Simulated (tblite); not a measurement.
**Geometry relaxation, with input and output: C9H7NSi**

The run: geometry relaxation of C9H7NSi, SMILES N#Cc1ccc2c(c1)[SiH2]C=C2. Method and program: GFN2-xTB geometry optimisation, gas phase (tblite 0.8.0).

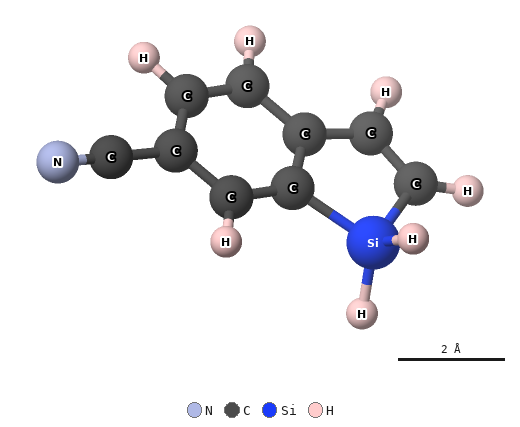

The starting structure (ball-and-stick view, seen at a tilt). Bond lengths as drawn: C–C 1.31 to 1.42 Å, C–H 1.06 to 1.12 Å, C–N 1.17 Å, C–Si 1.85 to 1.86 Å and H–Si 1.45 Å.

The input:
```
{"job": {"kind": "relax", "xc": "GFN2-xTB", "basis": "xTB"}, "charge": 0, "multiplicity": 1}
N      4.127200    -2.216400    -0.232700
C      3.106200    -1.667500    -0.062600
C      1.871600    -0.997100     0.153100
C      1.434200    -0.698600     1.420100
C      0.251000    -0.061200     1.713400
C     -0.606500     0.349700     0.656300
C     -0.141600     0.050000    -0.600700
C      1.041700    -0.592600    -0.875100
Si    -1.415700     0.675000    -1.779800
C     -2.466200     1.299200    -0.374900
C     -1.845900     1.017900     0.742600
H      2.053500    -1.004400     2.272500
H      0.008700     0.116700     2.748200
H      1.328600    -0.799600    -1.905000
H     -0.976600     1.806800    -2.571900
H     -2.067600    -0.381600    -2.528900
H     -3.396000     1.799200    -0.497700
H     -2.315300     1.310800     1.711500
```

The first line tells a small driver script what to run in tblite; the rest is the geometry in Å.

Machine: 1 CPU thread, shared host.

Launch command:
```bash
OMP_NUM_THREADS=1 python <driver script> task.json out
```

Output:
```
step      E/eV     max force
  0    -745.46719    3.350
  1    -745.47751    8.785
  2    -745.62096    3.683
  3    -745.72565    1.376
  4    -745.77582    0.394
  5    -745.79486    0.462
  6    -745.82446    0.555
  7    -745.83745    0.301
  8    -745.84537    0.213
  9    -745.85345    0.226
 10    -745.86161    0.288
 11    -745.86685    0.171
 12    -745.86934    0.121
 13    -745.87109    0.125
 14    -745.87310    0.159
 15    -745.87459    0.113
 16    -745.87527    0.050
 17    -745.87555    0.042
 18    -745.87577    0.037
 19    -745.87597    0.037
 20    -745.87613    0.030
 21    -745.87623    0.032
 22    -745.87631    0.029
 23    -745.87638    0.024
 24    -745.87645    0.020
 25    -745.87650    0.014
 26    -745.87654    0.018
 27    -745.87659    0.018
 28    -745.87664    0.015
 29    -745.87666    0.010
 30    -745.87667    0.008
```

Trajectory as extended XYZ (Å, eV, eV/Å), 12 of the 31 frames kept, from step=0 to step=30:
```
18
Properties=species:S:1:pos:R:3:forces:R:3 step=0 energy=-745.46719
N     4.1272   -2.2164   -0.2327   -2.5770   1.3760   0.4160
C     3.1062   -1.6675   -0.0626    2.0970  -1.1140  -0.3730
C     1.8716   -0.9971    0.1531    0.5070  -0.2430  -0.4390
C     1.4342   -0.6986    1.4201    0.3920  -0.2230   2.0760
C     0.2510   -0.0612    1.7134   -0.7540   0.4160  -0.5900
C    -0.6065    0.3497    0.6563    2.2360  -1.0760   2.2510
C    -0.1416    0.0500   -0.6007    0.2310  -0.1730  -1.3920
C     1.0417   -0.5926   -0.8751    0.0850  -0.1460  -0.9250
Si   -1.4157    0.6750   -1.7798   -0.5170   0.2530  -1.2590
C    -2.4662    1.2992   -0.3749   -0.3500   0.0470  -1.7300
C    -1.8459    1.0179    0.7426   -1.3510   0.8190   2.6620
H     2.0535   -1.0044    2.2725   -0.1400   0.1020  -0.3040
H     0.0087    0.1167    2.7482   -0.1440   0.0700   0.0470
H     1.3286   -0.7996   -1.9050   -0.1320   0.1010   0.1730
H    -0.9766    1.8068   -2.5719    0.1630   0.1370  -0.2560
H    -2.0676   -0.3816   -2.5289   -0.0670  -0.1750  -0.1840
H    -3.3960    1.7992   -0.4977   -0.4120   0.2230   0.3140
H    -2.3153    1.3108    1.7115    0.7320  -0.3920  -0.4840
18
Properties=species:S:1:pos:R:3:forces:R:3 step=3 energy=-745.72565
N     4.1134   -2.2093   -0.2308   -1.1570   0.6130   0.1620
C     3.1051   -1.6664   -0.0634    0.7660  -0.3960  -0.0930
C     1.8734   -0.9964    0.1613    0.0660  -0.0380  -0.4420
C     1.4433   -0.7056    1.4423    0.1900  -0.1120   0.9810
C     0.2560   -0.0621    1.7266   -0.4570   0.2270  -0.7210
C    -0.5847    0.3396    0.6757    0.8630  -0.4130   0.7050
C    -0.1399    0.0484   -0.6221   -0.1200   0.0510  -0.3280
C     1.0440   -0.5962   -0.8900    0.0650  -0.0650  -0.0260
Si   -1.4283    0.6814   -1.8125   -0.1700   0.0990  -0.4110
C    -2.4620    1.2944   -0.3848   -0.6550   0.2660  -0.9980
C    -1.8631    1.0271    0.7587    0.0960  -0.0020   1.3730
H     2.0586   -1.0058    2.2776    0.1320  -0.0460   0.0650
H     0.0027    0.1197    2.7492   -0.1760   0.1030   0.3410
H     1.3280   -0.7987   -1.9094    0.0390  -0.0100  -0.1090
H    -0.9702    1.8137   -2.5834    0.1580   0.2020  -0.3360
H    -2.0714   -0.3897   -2.5378   -0.1230  -0.2210  -0.2720
H    -3.4089    1.8061   -0.4889    0.1010  -0.0640   0.2660
H    -2.3048    1.3062    1.7200    0.3820  -0.1960  -0.1560
18
Properties=species:S:1:pos:R:3:forces:R:3 step=5 energy=-745.79486
N     4.1009   -2.2029   -0.2296    0.1170  -0.0710  -0.0430
C     3.1033   -1.6648   -0.0625   -0.3960   0.2270   0.0740
C     1.8734   -0.9958    0.1600   -0.1620   0.0950   0.1780
C     1.4487   -0.7096    1.4597    0.0430  -0.0480  -0.0030
C     0.2533   -0.0603    1.7224    0.1460  -0.0640   0.2580
C    -0.5705    0.3330    0.6845   -0.1040   0.0550  -0.2430
C    -0.1426    0.0495   -0.6306   -0.0500   0.0240  -0.0550
C     1.0439   -0.5973   -0.8930   -0.0500   0.0140  -0.0090
Si   -1.4348    0.6851   -1.8276   -0.1010   0.0660  -0.1740
C    -2.4668    1.2952   -0.3929    0.0120  -0.0280   0.1090
C    -1.8632    1.0273    0.7721    0.1790  -0.1070  -0.1110
H     2.0657   -1.0086    2.2844    0.2090  -0.0890   0.2240
H    -0.0032    0.1229    2.7556   -0.1190   0.0600   0.0110
H     1.3295   -0.7992   -1.9138    0.0470  -0.0160  -0.0480
H    -0.9644    1.8207   -2.5957    0.1100   0.1130  -0.2870
H    -2.0756   -0.3976   -2.5478   -0.0770  -0.1310  -0.2330
H    -3.4112    1.8069   -0.4803    0.0050  -0.0180   0.2120
H    -2.2951    1.3017    1.7235    0.1890  -0.0830   0.1360
18
Properties=species:S:1:pos:R:3:forces:R:3 step=8 energy=-745.84537
N     4.0772   -2.1914   -0.2298   -0.0780   0.0430  -0.0110
C     3.0798   -1.6501   -0.0570   -0.0020  -0.0030   0.0050
C     1.8546   -0.9848    0.1748   -0.0560   0.0120   0.0020
C     1.4572   -0.7170    1.4878   -0.0790   0.0720  -0.0100
C     0.2600   -0.0628    1.7367   -0.0830   0.0220  -0.0750
C    -0.5572    0.3271    0.6758    0.0050  -0.0140  -0.0080
C    -0.1516    0.0535   -0.6490   -0.0080   0.0060  -0.0220
C     1.0372   -0.5960   -0.8976   -0.0120   0.0280   0.0860
Si   -1.4534    0.6968   -1.8627    0.0280  -0.0060   0.1110
C    -2.4653    1.2904   -0.3870    0.0360  -0.0050  -0.0020
C    -1.8475    1.0179    0.7713    0.0990  -0.0430   0.0000
H     2.0940   -1.0203    2.3115   -0.0740   0.0310  -0.1160
H    -0.0243    0.1338    2.7633   -0.0560   0.0250  -0.0980
H     1.3368   -0.8014   -1.9191    0.0380  -0.0120   0.1510
H    -0.9475    1.8363   -2.6423   -0.0740  -0.1930  -0.0500
H    -2.0868   -0.4161   -2.5854    0.0740   0.1930  -0.0360
H    -3.4136    1.8056   -0.4433    0.0800  -0.0660   0.1520
H    -2.2585    1.2848    1.7404    0.1620  -0.0900  -0.0790
18
Properties=species:S:1:pos:R:3:forces:R:3 step=11 energy=-745.86685
N     4.0595   -2.1822   -0.2328   -0.0780   0.0460  -0.0080
C     3.0632   -1.6411   -0.0525    0.0830  -0.0580   0.0000
C     1.8394   -0.9785    0.1850    0.1120  -0.0400  -0.0520
C     1.4495   -0.7103    1.4957    0.0100  -0.0190   0.0390
C     0.2526   -0.0612    1.7351   -0.0480   0.0340  -0.0800
C    -0.5518    0.3228    0.6651    0.1020  -0.0490   0.1000
C    -0.1556    0.0557   -0.6577    0.0540  -0.0230  -0.0200
C     1.0318   -0.5912   -0.8899    0.0800  -0.0510  -0.0460
Si   -1.4575    0.7013   -1.8623    0.0210  -0.0080  -0.0350
C    -2.4568    1.2865   -0.3800   -0.0480   0.0330  -0.0710
C    -1.8274    1.0078    0.7663   -0.0860   0.0490   0.1390
H     2.0954   -1.0206    2.3080   -0.1020   0.0560  -0.0280
H    -0.0440    0.1433    2.7523   -0.0800   0.0390   0.0310
H     1.3472   -0.8047   -1.8994    0.0600  -0.0300  -0.0520
H    -0.9511    1.8136   -2.6724   -0.0450  -0.0910  -0.0250
H    -2.0809   -0.3947   -2.6092    0.0160   0.0960  -0.0240
H    -3.4043    1.7958   -0.4026   -0.0550   0.0190   0.0440
H    -2.2180    1.2640    1.7398    0.0040  -0.0030   0.0880
18
Properties=species:S:1:pos:R:3:forces:R:3 step=14 energy=-745.87310
N     4.0573   -2.1809   -0.2367    0.1340  -0.0760  -0.0400
C     3.0630   -1.6422   -0.0502   -0.0070   0.0090   0.0200
C     1.8431   -0.9789    0.1855   -0.0370   0.0170   0.0360
C     1.4460   -0.7091    1.4949   -0.0240   0.0120  -0.0470
C     0.2492   -0.0590    1.7334    0.0330  -0.0120   0.0780
C    -0.5488    0.3213    0.6646   -0.0970   0.0590  -0.0960
C    -0.1500    0.0534   -0.6598    0.0150  -0.0080   0.0200
C     1.0382   -0.5945   -0.8923   -0.0030   0.0060  -0.0260
Si   -1.4552    0.7011   -1.8603   -0.0070   0.0030   0.0690
C    -2.4574    1.2884   -0.3779    0.0000   0.0060   0.1260
C    -1.8281    1.0083    0.7714    0.0300  -0.0190  -0.0620
H     2.0856   -1.0151    2.3070    0.0130  -0.0040   0.0940
H    -0.0572    0.1495    2.7495   -0.0110   0.0010  -0.0270
H     1.3575   -0.8094   -1.9003    0.0410  -0.0210  -0.0480
H    -0.9572    1.7978   -2.6841    0.0110   0.0300  -0.0660
H    -2.0782   -0.3784   -2.6189   -0.0420  -0.0180  -0.0550
H    -3.4078    1.7951   -0.3882   -0.0220   0.0090  -0.0160
H    -2.2087    1.2590    1.7507   -0.0260   0.0070   0.0400
18
Properties=species:S:1:pos:R:3:forces:R:3 step=16 energy=-745.87527
N     4.0600   -2.1824   -0.2403    0.0350  -0.0240  -0.0130
C     3.0656   -1.6439   -0.0482    0.0260  -0.0040   0.0060
C     1.8443   -0.9789    0.1863    0.0010  -0.0130   0.0150
C     1.4442   -0.7087    1.4952   -0.0020   0.0130   0.0110
C     0.2477   -0.0577    1.7341    0.0040  -0.0070  -0.0110
C    -0.5492    0.3222    0.6623   -0.0090   0.0110  -0.0200
C    -0.1470    0.0520   -0.6609   -0.0080   0.0030  -0.0120
C     1.0421   -0.5965   -0.8955   -0.0180   0.0200   0.0210
Si   -1.4553    0.7016   -1.8575   -0.0420   0.0220   0.0170
C    -2.4592    1.2902   -0.3723   -0.0030   0.0000   0.0360
C    -1.8280    1.0083    0.7745    0.0240  -0.0080  -0.0020
H     2.0815   -1.0125    2.3123   -0.0030  -0.0010   0.0350
H    -0.0648    0.1529    2.7480    0.0180  -0.0110  -0.0260
H     1.3649   -0.8130   -1.9043    0.0050   0.0000   0.0230
H    -0.9591    1.7927   -2.6943   -0.0020   0.0100  -0.0180
H    -2.0801   -0.3723   -2.6274   -0.0290   0.0020  -0.0100
H    -3.4113    1.7956   -0.3818    0.0050  -0.0020  -0.0190
H    -2.2052    1.2567    1.7583   -0.0020  -0.0100  -0.0330
18
Properties=species:S:1:pos:R:3:forces:R:3 step=19 energy=-745.87597
N     4.0627   -2.1844   -0.2421   -0.0220   0.0110   0.0030
C     3.0690   -1.6449   -0.0473    0.0060  -0.0050  -0.0030
C     1.8454   -0.9803    0.1879    0.0230  -0.0030  -0.0030
C     1.4448   -0.7081    1.4966    0.0210  -0.0150   0.0070
C     0.2477   -0.0579    1.7325    0.0070   0.0000  -0.0200
C    -0.5488    0.3227    0.6604    0.0210  -0.0120   0.0100
C    -0.1476    0.0524   -0.6626    0.0030   0.0020  -0.0110
C     1.0424   -0.5957   -0.8941    0.0150  -0.0100   0.0160
Si   -1.4596    0.7039   -1.8565    0.0010   0.0000  -0.0280
C    -2.4601    1.2907   -0.3690   -0.0040   0.0020  -0.0370
C    -1.8262    1.0078    0.7752   -0.0160   0.0070   0.0030
H     2.0797   -1.0118    2.3167   -0.0150   0.0070   0.0040
H    -0.0649    0.1527    2.7455    0.0040  -0.0020   0.0000
H     1.3670   -0.8136   -1.9023    0.0000   0.0030   0.0220
H    -0.9600    1.7922   -2.6981   -0.0160  -0.0070   0.0080
H    -2.0837   -0.3701   -2.6300   -0.0200   0.0220   0.0120
H    -3.4118    1.7956   -0.3819   -0.0060   0.0030   0.0050
H    -2.2046    1.2551    1.7575   -0.0020  -0.0040   0.0120
18
Properties=species:S:1:pos:R:3:forces:R:3 step=22 energy=-745.87631
N     4.0640   -2.1854   -0.2434    0.0080  -0.0040  -0.0010
C     3.0709   -1.6457   -0.0469   -0.0110   0.0040  -0.0030
C     1.8481   -0.9811    0.1891   -0.0070   0.0110   0.0080
C     1.4463   -0.7088    1.4972   -0.0080   0.0020   0.0000
C     0.2488   -0.0582    1.7304    0.0010   0.0010   0.0090
C    -0.5481    0.3227    0.6592   -0.0150   0.0070  -0.0080
C    -0.1470    0.0526   -0.6641    0.0060  -0.0020   0.0100
C     1.0439   -0.5961   -0.8919    0.0000   0.0010  -0.0050
Si   -1.4612    0.7047   -1.8576    0.0250  -0.0130   0.0070
C    -2.4607    1.2912   -0.3696    0.0060   0.0010   0.0020
C    -1.8265    1.0080    0.7750    0.0010  -0.0050  -0.0150
H     2.0771   -1.0107    2.3204    0.0090  -0.0050   0.0090
H    -0.0645    0.1523    2.7434    0.0050  -0.0020  -0.0020
H     1.3688   -0.8140   -1.8991    0.0100  -0.0040  -0.0050
H    -0.9626    1.7911   -2.7000   -0.0060   0.0130  -0.0050
H    -2.0885   -0.3661   -2.6305   -0.0270   0.0010   0.0020
H    -3.4129    1.7959   -0.3816    0.0020  -0.0010   0.0030
H    -2.2047    1.2538    1.7583    0.0020  -0.0050  -0.0060
18
Properties=species:S:1:pos:R:3:forces:R:3 step=25 energy=-745.87650
N     4.0641   -2.1858   -0.2439   -0.0040   0.0000  -0.0010
C     3.0711   -1.6459   -0.0472    0.0060   0.0010   0.0050
C     1.8491   -0.9803    0.1904   -0.0020  -0.0050   0.0000
C     1.4468   -0.7092    1.4985   -0.0030   0.0080   0.0040
C     0.2492   -0.0580    1.7297   -0.0090   0.0020   0.0060
C    -0.5483    0.3229    0.6585    0.0100  -0.0050   0.0060
C    -0.1460    0.0524   -0.6641    0.0000  -0.0030  -0.0030
C     1.0450   -0.5962   -0.8909    0.0060   0.0030  -0.0050
Si   -1.4592    0.7038   -1.8584   -0.0100   0.0060   0.0010
C    -2.4603    1.2916   -0.3710    0.0060  -0.0020   0.0030
C    -1.8269    1.0076    0.7736    0.0080  -0.0040   0.0060
H     2.0766   -1.0108    2.3232   -0.0020  -0.0010  -0.0120
H    -0.0637    0.1518    2.7425   -0.0060   0.0040   0.0110
H     1.3712   -0.8146   -1.8977    0.0080  -0.0030  -0.0060
H    -0.9649    1.7924   -2.7013   -0.0020   0.0020   0.0010
H    -2.0954   -0.3634   -2.6301   -0.0120   0.0030   0.0060
H    -3.4130    1.7959   -0.3810    0.0090  -0.0040  -0.0080
H    -2.2044    1.2522    1.7576   -0.0020  -0.0030  -0.0130
18
Properties=species:S:1:pos:R:3:forces:R:3 step=27 energy=-745.87659
N     4.0641   -2.1860   -0.2443   -0.0090   0.0040  -0.0010
C     3.0714   -1.6458   -0.0469    0.0030   0.0000   0.0100
C     1.8492   -0.9802    0.1912    0.0040  -0.0030  -0.0060
C     1.4466   -0.7086    1.4992    0.0050  -0.0020  -0.0040
C     0.2488   -0.0578    1.7302    0.0040  -0.0020   0.0040
C    -0.5479    0.3227    0.6584    0.0120  -0.0090   0.0010
C    -0.1454    0.0520   -0.6642    0.0020  -0.0020  -0.0110
C     1.0460   -0.5960   -0.8910    0.0050  -0.0020  -0.0010
Si   -1.4588    0.7036   -1.8586   -0.0130   0.0070  -0.0100
C    -2.4595    1.2916   -0.3713    0.0040  -0.0020  -0.0070
C    -1.8263    1.0069    0.7730    0.0010   0.0000   0.0040
H     2.0765   -1.0110    2.3237   -0.0040   0.0020  -0.0110
H    -0.0636    0.1519    2.7430   -0.0110   0.0060   0.0120
H     1.3731   -0.8151   -1.8976    0.0030   0.0010   0.0020
H    -0.9662    1.7933   -2.7019   -0.0020  -0.0070   0.0050
H    -2.1000   -0.3620   -2.6293   -0.0020   0.0070   0.0100
H    -3.4121    1.7955   -0.3815    0.0050  -0.0010  -0.0070
H    -2.2045    1.2512    1.7561   -0.0070   0.0010   0.0090
18
Properties=species:S:1:pos:R:3:forces:R:3 step=30 energy=-745.87667
N     4.0639   -2.1861   -0.2448    0.0010   0.0000   0.0010
C     3.0717   -1.6456   -0.0459   -0.0010   0.0010   0.0030
C     1.8495   -0.9803    0.1915   -0.0010   0.0030   0.0000
C     1.4465   -0.7083    1.4993    0.0000  -0.0030  -0.0010
C     0.2487   -0.0577    1.7309    0.0020  -0.0010  -0.0030
C    -0.5470    0.3221    0.6582   -0.0030   0.0000  -0.0030
C    -0.1447    0.0516   -0.6649   -0.0010   0.0010   0.0000
C     1.0471   -0.5960   -0.8912   -0.0030  -0.0010  -0.0010
Si   -1.4592    0.7039   -1.8590    0.0030  -0.0010   0.0020
C    -2.4585    1.2915   -0.3716    0.0010   0.0000   0.0030
C    -1.8257    1.0064    0.7728   -0.0010   0.0000   0.0010
H     2.0761   -1.0110    2.3234    0.0050  -0.0010   0.0000
H    -0.0646    0.1526    2.7439   -0.0030   0.0010  -0.0070
H     1.3751   -0.8155   -1.8975    0.0010   0.0030   0.0010
H    -0.9674    1.7935   -2.7022    0.0030  -0.0020  -0.0010
H    -2.1041   -0.3601   -2.6279   -0.0020  -0.0010   0.0040
H    -3.4111    1.7951   -0.3824    0.0010   0.0010  -0.0030
H    -2.2051    1.2503    1.7558    0.0000  -0.0020   0.0040
```

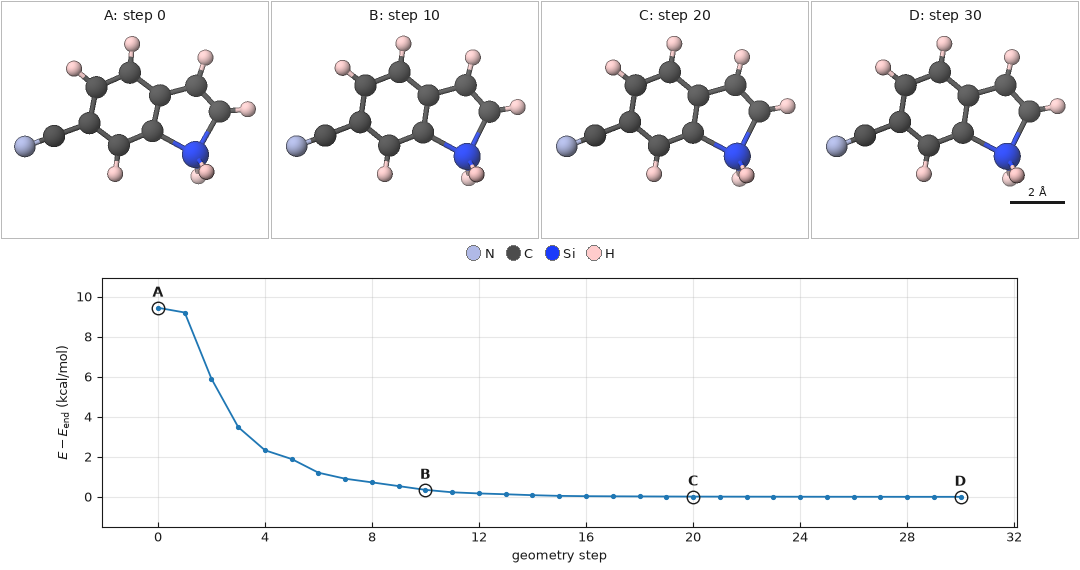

Frames of the relaxation (ball-and-stick view, seen on its broad side) above the curves, on which the letters mark them (steps are counted from 0).

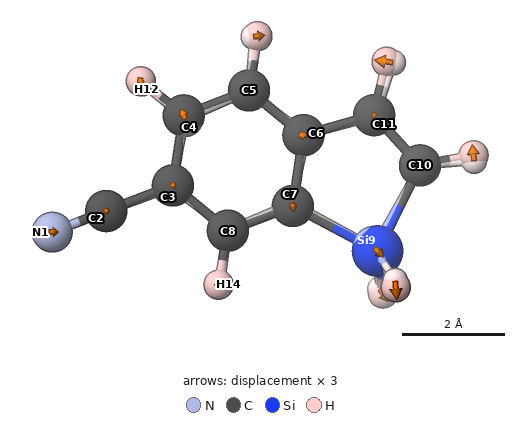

Start (faint) and end (solid) with the displacements as orange arrows, magnified 3 times (ball-and-stick view, seen on its broad side). The two geometries are laid on each other by the best rigid fit. After 30 geometry steps the energy has fallen by 9.44 kcal/mol. Largest force component: 2.7 eV/Å at the start, 0.007 eV/Å at the end. The largest moves after the best rigid fit, 0.13 Å, are those of H15 and H18. By element the largest moves are H 0.13 Å, Si 0.09 Å, C 0.08 Å, N 0.07 Å. Among the contacts that change: C7–Si9 1.845 → 1.892 Å, C6–C11 1.411 → 1.455 Å, C6–C7 1.373 → 1.409 Å, C11–H18 1.116 → 1.082 Å. Among the angles that change: C5–C6–C7 114.4° → 120.6°, C11–C10–H17 127.9° → 121.7°, C6–C7–C8 125.2° → 119.5°. (Atoms are counted from 1 in the order of the input.)

Key numbers:

```json
{"quantity": "outcome", "value": "converged"}
{"quantity": "total energy", "value": "−745.8767 eV"}
{"quantity": "peak memory", "value": "0.18 GiB"}
```

The GFN2-xTB geometry optimisation behind this (18 atoms in its input) took 0.5 s of wall time on one thread of Arm Neoverse N1. The machine was shared with other jobs, which can slow a run.
